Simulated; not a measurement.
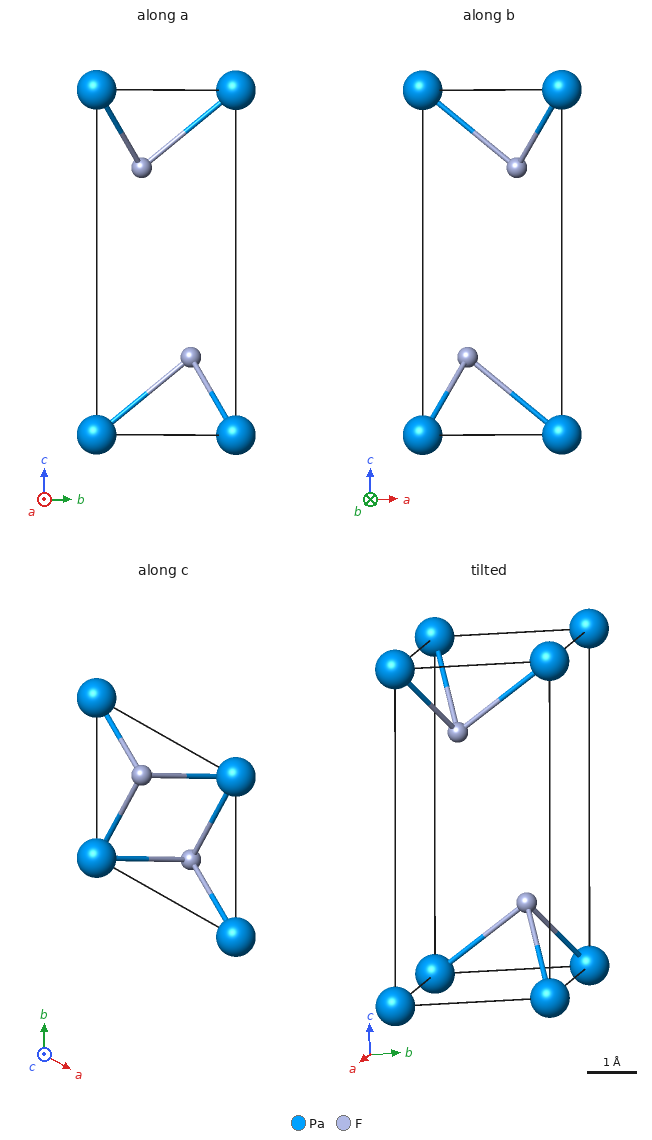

Structure drawing (ball-and-stick), viewed along the a axis, along the b axis, along the c axis and slightly off an axis. The frame is the unit cell; atoms at its boundary are shown with their periodic copies.

Lattice parameters: a = 3.296 Å, b = 3.296 Å, c = 7.099 Å, α = 90.31°, β = 89.69°, γ = 119.55°. Put a along x and b in the xy plane.

**Reconstruct the structure as a POSCAR file, with free fractional coordinates to two decimals.**

```
Pa F
1.0
     3.296    0.000    0.000
    -1.625    2.867    0.000
     0.038   -0.022    7.099
Pa F
1 2
Direct
  0.00 0.00 0.00
  0.32 0.68 0.23
  0.68 0.32 0.77
```

It goes back to a structure type filled with these elements by a generator (whether the compound takes this form wasn't checked). It was relaxed at fixed volume with DFT PBE+U, scalar-relativistic, plane waves, PAW.

Timing: the PBE+U fixed-volume relaxation behind this (3 atoms in its input) needed 56 s of wall time on 2 threads of Intel Xeon 6975P-C (Granite Rapids). The host was shared, and the program was a development build.
